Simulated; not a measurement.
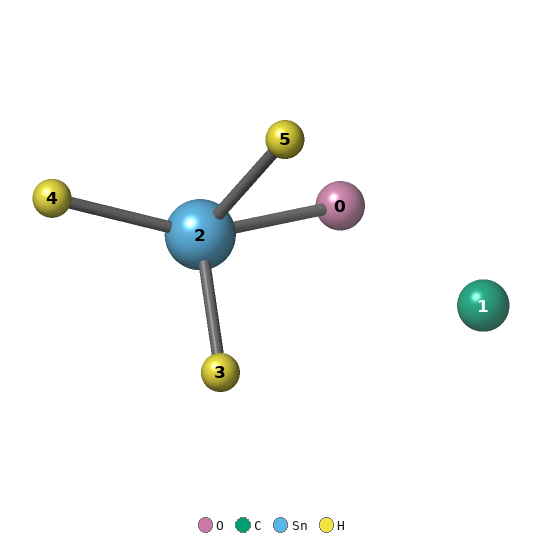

Starting geometry of the run. Atoms are numbered from 0, in the order of the input.

The calculation was set up as follows.

```yaml
crystal:
  periodic: [false, false, false]
  atoms:
    - {symbol: O, position_ang: [1.611575, -0.498673, 0.302110]}
    - {symbol: C, position_ang: [1.080674, -2.126789, 1.067860]}
    - {symbol: Sn, position_ang: [0.322002, 0.688168, -0.761333]}
    - {symbol: H, position_ang: [-1.283594, -0.061111, -1.032174]}
    - {symbol: H, position_ang: [-0.064684, 2.149094, -1.728165]}
    - {symbol: H, position_ang: [-0.176062, 1.436454, 0.789292]}
basis:
  gaussian: {orbitals: def2-SVPD}
total_charge: -1
hamiltonian: {xc: pbe, dispersion: d4}
relax: {f_tol: 0.03, max_steps: 250}
```

Command:

```sh
dft run in.yaml --threads 2 --pin off --events-out ev --progress --plain --max-ram 4352MiB
```

Output (its end):

```
mean field -8957.93199622 eV, -329.1979289567 hartree, gradient 1.9e-5 eV, S^2 0.000000; 1 other end points of the search recorded, 0 dependent functions left out
the calculation of the forces begins
reference -8957.93204543 eV, -329.1979307650 hartree; 20, 20 occupied and 79, 79 virtual orbitals, 899 factors
Total energy: -8958.03901470 eV, -329.2018618134 hartree
Atom 0 at     1.386529    -1.893369     0.912358 Å, force     0.018377     0.001744     0.008106 eV/Å
Atom 1 at     0.361265    -1.827585     0.365916 Å, force    -0.020829    -0.005364    -0.007975 eV/Å
Atom 2 at     0.430266     1.532975    -1.219322 Å, force     0.001542     0.006778    -0.002914 eV/Å
Atom 3 at     0.264822    -0.177971    -0.541874 Å, force    -0.000189    -0.002201     0.001279 eV/Å
Atom 4 at    -1.375607     1.721007    -1.339419 Å, force    -0.000344    -0.003275    -0.000229 eV/Å
Atom 5 at     0.422637     2.232086     0.459932 Å, force     0.001443     0.002319     0.001734 eV/Å
Dipole moment:     0.260766    -0.044431    -0.139150 e Å
```

The run behind this (6 atoms in its input) took 46 s on 2 threads of Arm Neoverse V2. The host was shared, and the program was a development build.
